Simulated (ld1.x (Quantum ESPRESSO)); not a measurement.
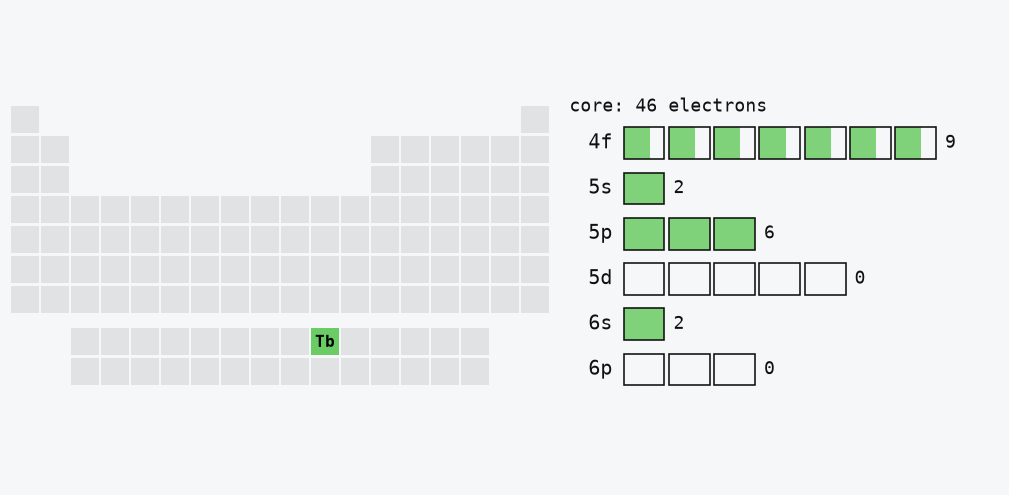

Left, the place of terbium in the periodic table; right, the valence shells of the reference configuration: a box for each of the 2l + 1 orbitals, shaded by the share of the shell that is filled, with the electron count at the right.

Pseudopotential generation: Tb (part 1 of 2)

System: terbium (Tb, Z = 65), core [Kr] 4d10, reference valence 4f9 5s2 5p6 5d0 6s2 6p0, valence charge 19.
Method: PAW potential, PBE, fully relativistic, made with ld1.x (Quantum ESPRESSO) 7.5.

The input:
```
 &input
   title='Tb', zed=65., rel=2, dft='PBE', iswitch=3,
   config='[Xe] 4f9 5d0 6s2 6p0', rel_dist='average',
   nld=7, rlderiv=3.05, eminld=-5.0, emaxld=5.0, deld=0.02
 /
 &inputp
   pseudotype=3, lpaw=.true., tm=.true., lloc=-2, rcloc=1.15,
   nlcc=.true., new_core_ps=.true.,
   which_augfun='BESSEL', rmatch_augfun=0.55,
   file_pseudopw='Tb.UPF', file_wfcaegen='ae.wfc', file_wfcncgen='nc.wfc', file_beta='beta', file_chi='chi', file_wfcusgen='us.wfc'
 /
8
5S  1  0   2.00   0.00  1.80  2.05  0.0
6S  2  0   2.00   0.00  1.80  2.05  0.0
5P  2  1   6.00   0.00  2.10  2.60  0.0
6P  3  1   0.00   0.00  2.10  2.60  0.0
5D  3  2   0.00   0.00  2.15  2.80  0.0
5D  3  2   0.00   4.45  2.15  2.80  0.0
4F  4  3   9.00   0.00  0.65  0.70  0.0
4F  4  3   0.00   0.25  0.65  0.70  0.0
 &test
   configts(1)='4f9 5s2 5p6 5d0 6s2 6p0'
 /
```

Input of the test run:
```
 &input
   title='Tb', zed=65., rel=2, dft='PBE', iswitch=2,
   config='[Xe] 4f9 5d0 6s2 6p0', rel_dist='average'
 /
 &test
   file_pseudo='Tb.UPF', nconf=8,
   configts(1)='4f9 5s2 5p6 5d0 6s2 6p0',
   configts(2)='4f9 5s2 5p6 5d0 6s1 6p0',
   configts(3)='4f9 5s2 5p6 5d0 6s0 6p0',
   configts(4)='4f8 5s2 5p6 5d0 6s0 6p0',
   configts(5)='4f9 5s2 5p6 5d0 6s0 6p1',
   configts(6)='4f8 5s2 5p6 5d0 6s2 6p0',
   configts(7)='4f9 5s2 5p6 5d0 6s1.5 6p0',
   configts(8)='4f9 5s2 5p6 5d0.5 6s1.5 6p0'
 /
```

Hardware: 1 CPU thread, shared host.

Launched with:
```bash
ld1.x < Tb.in > Tb.out
```

The program's output:
```
     Program LD1 v.7.5
 classical turning point too close to mesh           4           3           3
 classical turning point too close to mesh           4           3          -4
 classical turning point too close to mesh           5           2           2
 classical turning point too close to mesh           5           2          -3
     --------------------------- All-electron run ----------------------------

     Tb
     dirac relativistic calculation

     atomic number is 65.00
     dft =PBE   lsd =0 sic =0 latt =0  beta=0.20 tr2=1.0E-14
     Exchange-correlation= PBE
                           (   1   4   3   4   0   0   0)
     mesh =1263 r(mesh) =  99.54529 a.u. xmin = -7.00 dx = 0.01250
     1 Ry =  13.60569312 eV, c = 137.03599908

     n l j   nl                  e(Ry)          e(Ha)          e(eV)
     Spin orbit split results
     1 0 0.5 1S 1( 2.00)     -3807.6635     -1903.8317    -51805.9007
     2 0 0.5 2S 1( 2.00)      -630.8508      -315.4254     -8583.1629
     2 1 0.5 2P 1( 2.00)      -599.4437      -299.7219     -8155.8475
     2 1 1.5 2P 1( 4.00)      -544.5678      -272.2839     -7409.2223
     3 0 0.5 3S 1( 2.00)      -139.9165       -69.9583     -1903.6611
     3 1 0.5 3P 1( 2.00)      -126.2727       -63.1364     -1718.0281
     3 1 1.5 3P 1( 4.00)      -114.9439       -57.4720     -1563.8916
     4 0 0.5 4S 1( 2.00)       -27.7108       -13.8554      -377.0252
     4 1 0.5 4P 1( 2.00)       -22.3669       -11.1834      -304.3167
     4 1 1.5 4P 1( 4.00)       -19.8452        -9.9226      -270.0073
     3 2 1.5 3D 1( 4.00)       -91.4642       -45.7321     -1244.4338
     3 2 2.5 3D 1( 6.00)       -88.9928       -44.4964     -1210.8087
     5 0 0.5 5S 1( 2.00)        -3.4841        -1.7420       -47.4032
     5 1 0.5 5P 1( 2.00)        -2.0518        -1.0259       -27.9167
     5 1 1.5 5P 1( 4.00)        -1.7308        -0.8654       -23.5490
     4 2 1.5 4D 1( 4.00)       -11.0521        -5.5261      -150.3720
     4 2 2.5 4D 1( 6.00)       -10.5967        -5.2983      -144.1754
     4 3 2.5 4F 1( 3.86)        -0.2548        -0.1274        -3.4673
     4 3 3.5 4F 1( 5.14)        -0.1972        -0.0986        -2.6833
     5 2 1.5 5D 1( 0.00)        -0.1042        -0.0521        -1.4174
     5 2 2.5 5D 1( 0.00)        -0.0905        -0.0452        -1.2313
     6 0 0.5 6S 1( 2.00)        -0.2724        -0.1362        -3.7057
     6 1 0.5 6P 1( 0.00)        -0.0971        -0.0485        -1.3204
     6 1 1.5 6P 1( 0.00)        -0.0819        -0.0409        -1.1141
     Averaged results
     1 0     1S 1( 2.00)     -3807.6635     -1903.8317    -51805.9007
     2 0     2S 1( 2.00)      -630.8508      -315.4254     -8583.1629
     2 1     2P 1( 6.00)      -562.8598      -281.4299     -7658.0974
     3 0     3S 1( 2.00)      -139.9165       -69.9583     -1903.6611
     3 1     3P 1( 6.00)      -118.7202       -59.3601     -1615.2704
     4 0     4S 1( 2.00)       -27.7108       -13.8554      -377.0252
     4 1     4P 1( 6.00)       -20.6857       -10.3429      -281.4438
     3 2     3D 1(10.00)       -89.9814       -44.9907     -1224.2588
     5 0     5S 1( 2.00)        -3.4841        -1.7420       -47.4032
     5 1     5P 1( 6.00)        -1.8378        -0.9189       -25.0049
     4 2     4D 1(10.00)       -10.7789        -5.3894      -146.6540
     4 3     4F 1( 9.00)        -0.2219        -0.1110        -3.0193
     5 2     5D 1( 0.00)        -0.0960        -0.0480        -1.3057
     6 0     6S 1( 2.00)        -0.2724        -0.1362        -3.7057
     6 1     6P 1( 0.00)        -0.0869        -0.0435        -1.1829

     final scf error:  1.7E-15 reached in  31 iterations

     Etot =  -23437.751524 Ry,  -11718.875762 Ha, -318886.854733 eV

     Ekin =   25637.083315 Ry,   12818.541658 Ha,  348810.288158 eV
     Encl =  -57702.119609 Ry,  -28851.059804 Ha, -785077.331941 eV
     Eh   =    9141.760765 Ry,    4570.880382 Ha,  124379.991568 eV
     Exc  =    -514.475996 Ry,    -257.237998 Ha,   -6999.802518 eV

     normalization and overlap integrals

     s(1S/1S) =  1.000000  <r> =   0.0215  <r2> =    0.0006  r(max) =   0.0136
     s(2S/2S) =  1.000000  <r> =   0.0909  <r2> =    0.0098  r(max) =   0.0772
     s(2P/2P) =  1.000000  <r> =   0.0759  <r2> =    0.0071  r(max) =   0.0586
     s(2P/2P) =  1.000000  <r> =   0.0828  <r2> =    0.0084  r(max) =   0.0648
     s(3S/3S) =  1.000000  <r> =   0.2389  <r2> =    0.0654  r(max) =   0.2205
     s(3P/3P) =  1.000000  <r> =   0.2286  <r2> =    0.0608  r(max) =   0.2071
     s(3P/3P) =  1.000000  <r> =   0.2418  <r2> =    0.0678  r(max) =   0.2205
     s(4S/4S) =  1.000000  <r> =   0.5414  <r2> =    0.3311  r(max) =   0.5031
     s(4P/4P) =  1.000000  <r> =   0.5527  <r2> =    0.3479  r(max) =   0.5095
     s(4P/4P) =  1.000000  <r> =   0.5829  <r2> =    0.3866  r(max) =   0.5356
     s(3D/3D) =  1.000000  <r> =   0.2141  <r2> =    0.0539  r(max) =   0.1739
     s(3D/3D) =  1.000000  <r> =   0.2182  <r2> =    0.0559  r(max) =   0.1783
     s(5S/5S) =  1.000000  <r> =   1.3276  <r2> =    1.9859  r(max) =   1.1772
     s(5P/5P) =  1.000000  <r> =   1.5016  <r2> =    2.5693  r(max) =   1.3010
     s(5P/5P) =  1.000000  <r> =   1.6072  <r2> =    2.9480  r(max) =   1.3677
     s(4D/4D) =  1.000000  <r> =   0.6176  <r2> =    0.4431  r(max) =   0.5423
     s(4D/4D) =  1.000000  <r> =   0.6284  <r2> =    0.4585  r(max) =   0.5491
     s(4F/4F) =  1.000000  <r> =   0.8985  <r2> =    1.1277  r(max) =   0.5561
     s(4F/4F) =  1.000000  <r> =   0.9213  <r2> =    1.2039  r(max) =   0.5561
     s(5D/5D) =  1.000000  <r> =   3.3581  <r2> =   14.5175  r(max) =   2.0920
     s(5D/5D) =  1.000000  <r> =   3.5366  <r2> =   16.1516  r(max) =   2.1719
     s(6S/6S) =  1.000000  <r> =   4.1644  <r2> =   19.7682  r(max) =   3.5364
     s(6P/6P) =  1.000000  <r> =   5.7005  <r2> =   37.5813  r(max) =   4.5980
     s(6P/6P) =  1.000000  <r> =   6.0941  <r2> =   42.9333  r(max) =   4.8945

     ------------------------ End of All-electron run ------------------------

     --------------------- Generating PAW atomic setup --------------------

      Generating local potential from pseudized AE potential:
      Matching radius rcloc =   1.1500
      Enforcing V''(0)=0 (lloc=-2)

      Local pseudo, rcloc= 1.163 Estimated cut-off energy=    23.37 Ry

      Computing core charge for nlcc:

       r > 0.79 : true rho core
      Core charge pseudized with two Bessel functions
      Integrated core pseudo-charge :  26.63

     Fully relativistic calculation: |psi|^2

     Wfc 5S LC norm =  0.99973040 SC norm =  0.00026957 missing  0.00000003
     Speed at rcutus      0.542 a.u.,  v/c =  0.003957,  (v/c)^2 = -0.00001565

     Wfc 6S LC norm =  0.99997432 SC norm =  0.00002391 missing  0.00000177
     Speed at rcutus      0.340 a.u.,  v/c =  0.002479,  (v/c)^2 =  0.00000615

     Wfc 5P LC norm =  0.99979001 SC norm =  0.00020994 missing  0.00000006
     Speed at rcutus      0.303 a.u.,  v/c =  0.002210,  (v/c)^2 = -0.00000488

     Wfc 5P LC norm =  0.99981585 SC norm =  0.00018385 missing  0.00000030
     Speed at rcutus      0.289 a.u.,  v/c =  0.002107,  (v/c)^2 = -0.00000444

     Wfc 6P LC norm =  0.99998712 SC norm =  0.00001233 missing  0.00000054
     Speed at rcutus      0.231 a.u.,  v/c =  0.001683,  (v/c)^2 =  0.00000283

     Wfc 6P LC norm =  0.99998860 SC norm =  0.00000933 missing  0.00000208
     Speed at rcutus      0.176 a.u.,  v/c =  0.001282,  (v/c)^2 =  0.00000164

     Wfc 5D LC norm =  0.99995204 SC norm =  0.00004776 missing  0.00000020
     Speed at rcutus      0.470 a.u.,  v/c =  0.003431,  (v/c)^2 =  0.00001177

     Wfc 5D LC norm =  0.99995659 SC norm =  0.00003927 missing  0.00000414
     Speed at rcutus      0.468 a.u.,  v/c =  0.003413,  (v/c)^2 =  0.00001165

     Wfc 4F LC norm =  0.99946380 SC norm =  0.00053620 missing  0.00000000
     Speed at rcutus      5.200 a.u.,  v/c =  0.037945,  (v/c)^2 =  0.00143980

     Wfc 4F LC norm =  0.99947751 SC norm =  0.00052228 missing  0.00000021
     Speed at rcutus      5.174 a.u.,  v/c =  0.037759,  (v/c)^2 =  0.00142578
      Wfc-us  5S rcutus= 2.066  Estimated cut-off energy=    12.79 Ry
      Wfc-us  6S rcutus= 2.066  Estimated cut-off energy=    25.50 Ry
      Wfc-us  5P rcutus= 2.587  Estimated cut-off energy=    12.93 Ry
      Wfc-us  5P rcutus= 2.587  Estimated cut-off energy=    12.75 Ry
      Wfc-us  6P rcutus= 2.587  Estimated cut-off energy=    24.15 Ry
      Wfc-us  6P rcutus= 2.587  Estimated cut-off energy=    23.61 Ry
      Wfc-us  5D rcutus= 2.789  Estimated cut-off energy=    14.51 Ry
      Wfc-us  5D rcutus= 2.789  Estimated cut-off energy=    14.47 Ry
      Wfc-us  5D rcutus= 2.789  Estimated cut-off energy=    15.97 Ry
      Wfc-us  5D rcutus= 2.789  Estimated cut-off energy=    15.81 Ry
      Wfc-us  4F rcutus= 0.705  Estimated cut-off energy=   310.24 Ry
      Wfc-us  4F rcutus= 0.705  Estimated cut-off energy=   310.04 Ry
      Wfc-us  4F rcutus= 0.705  Estimated cut-off energy=   311.75 Ry
      Wfc-us  4F rcutus= 0.705  Estimated cut-off energy=   311.36 Ry

     Required augmentation: BESSEL   radius:    0.550000
     Suggested rho cutoff for augmentation: 500.00 Ry

     Estimated PAW energy = -731.225318 Ryd

     The PAW screened D coefficients
    11.96998     4.90613     0.00000     0.00000     0.00000     0.00000
     0.00000     0.00000     0.00000     0.00000     0.00000     0.00000
     0.00000     0.00000
     4.90613     1.94964     0.00000     0.00000     0.00000     0.00000
     0.00000     0.00000     0.00000     0.00000     0.00000     0.00000
     0.00000     0.00000
     0.00000     0.00000     0.40908     0.00000     1.32359     0.00000
     0.00000     0.00000     0.00000     0.00000     0.00000     0.00000
     0.00000     0.00000
     0.00000     0.00000     0.00000     0.98870     0.00000     1.08010
     0.00000     0.00000     0.00000     0.00000     0.00000     0.00000
     0.00000     0.00000
     0.00000     0.00000     1.32359     0.00000     0.89301     0.00000
     0.00000     0.00000     0.00000     0.00000     0.00000     0.00000
     0.00000     0.00000
     0.00000     0.00000     0.00000     1.08010     0.00000     0.56909
     0.00000     0.00000     0.00000     0.00000     0.00000     0.00000
     0.00000     0.00000
     0.00000     0.00000     0.00000     0.00000     0.00000     0.00000
     0.09945     0.00000     0.10637     0.00000     0.00000     0.00000
     0.00000     0.00000
     0.00000     0.00000     0.00000     0.00000     0.00000     0.00000
     0.00000     0.10230     0.00000     0.10812     0.00000     0.00000
     0.00000     0.00000
     0.00000     0.00000     0.00000     0.00000     0.00000     0.00000
     0.10637     0.00000     0.61750     0.00000     0.00000     0.00000
     0.00000     0.00000
     0.00000     0.00000     0.00000     0.00000     0.00000     0.00000
     0.00000     0.10812     0.00000     0.61758     0.00000     0.00000
     0.00000     0.00000
     0.00000     0.00000     0.00000     0.00000     0.00000     0.00000
     0.00000     0.00000     0.00000     0.00000   -14.89749     0.00000
   -11.02576     0.00000
     0.00000     0.00000     0.00000     0.00000     0.00000     0.00000
     0.00000     0.00000     0.00000     0.00000     0.00000   -14.51530
     0.00000   -10.88862
     0.00000     0.00000     0.00000     0.00000     0.00000     0.00000
     0.00000     0.00000     0.00000     0.00000   -11.02576     0.00000
    -8.16158     0.00000
     0.00000     0.00000     0.00000     0.00000     0.00000     0.00000
     0.00000     0.00000     0.00000     0.00000     0.00000   -10.88862
     0.00000    -8.16912

     The PAW descreened D coefficients (US)
    -3.81365    -2.27362     0.00000     0.00000     0.00000     0.00000
     0.00000     0.00000     0.00000     0.00000     0.00000     0.00000
     0.00000     0.00000
    -2.27362    -1.17329     0.00000     0.00000     0.00000     0.00000
     0.00000     0.00000     0.00000     0.00000     0.00000     0.00000
     0.00000     0.00000
     0.00000     0.00000     8.79183     0.00000    -3.05486     0.00000
     0.00000     0.00000     0.00000     0.00000     0.00000     0.00000
     0.00000     0.00000
     0.00000     0.00000     0.00000     5.93670     0.00000    -2.15498
     0.00000     0.00000     0.00000     0.00000     0.00000     0.00000
     0.00000     0.00000
     0.00000     0.00000    -3.05486     0.00000    -3.26530     0.00000
     0.00000     0.00000     0.00000     0.00000     0.00000     0.00000
     0.00000     0.00000
     0.00000     0.00000     0.00000    -2.15498     0.00000    -1.91890
     0.00000     0.00000     0.00000     0.00000     0.00000     0.00000
     0.00000     0.00000
     0.00000     0.00000     0.00000     0.00000     0.00000     0.00000
     1.77519     0.00000     4.04601     0.00000     0.00000     0.00000
     0.00000     0.00000
     0.00000     0.00000     0.00000     0.00000     0.00000     0.00000
     0.00000     1.41732     0.00000     3.71928     0.00000     0.00000
     0.00000     0.00000
     0.00000     0.00000     0.00000     0.00000     0.00000     0.00000
     4.04601     0.00000     3.42850     0.00000     0.00000     0.00000
     0.00000     0.00000
     0.00000     0.00000     0.00000     0.00000     0.00000     0.00000
     0.00000     3.71928     0.00000     3.50600     0.00000     0.00000
     0.00000     0.00000
     0.00000     0.00000     0.00000     0.00000     0.00000     0.00000
     0.00000     0.00000     0.00000     0.00000   -12.33595     0.00000
    -9.11449     0.00000
     0.00000     0.00000     0.00000     0.00000     0.00000     0.00000
     0.00000     0.00000     0.00000     0.00000     0.00000   -12.05923
     0.00000    -9.03370
     0.00000     0.00000     0.00000     0.00000     0.00000     0.00000
     0.00000     0.00000     0.00000     0.00000    -9.11449     0.00000
    -6.72755     0.00000
     0.00000     0.00000     0.00000     0.00000     0.00000     0.00000
     0.00000     0.00000     0.00000     0.00000     0.00000    -9.03370
     0.00000    -6.76476

     ------------------- End of pseudopotential generation -------------------

 classical turning point too close to mesh           4           3           3
 classical turning point too close to mesh           4           3          -4
 classical turning point too close to mesh           5           2           2
 classical turning point too close to mesh           5           2          -3
```

(Continued in part 2.) Outcome of the run: generated.

The calculation behind this took 2.8 s on one thread (processor not recorded).
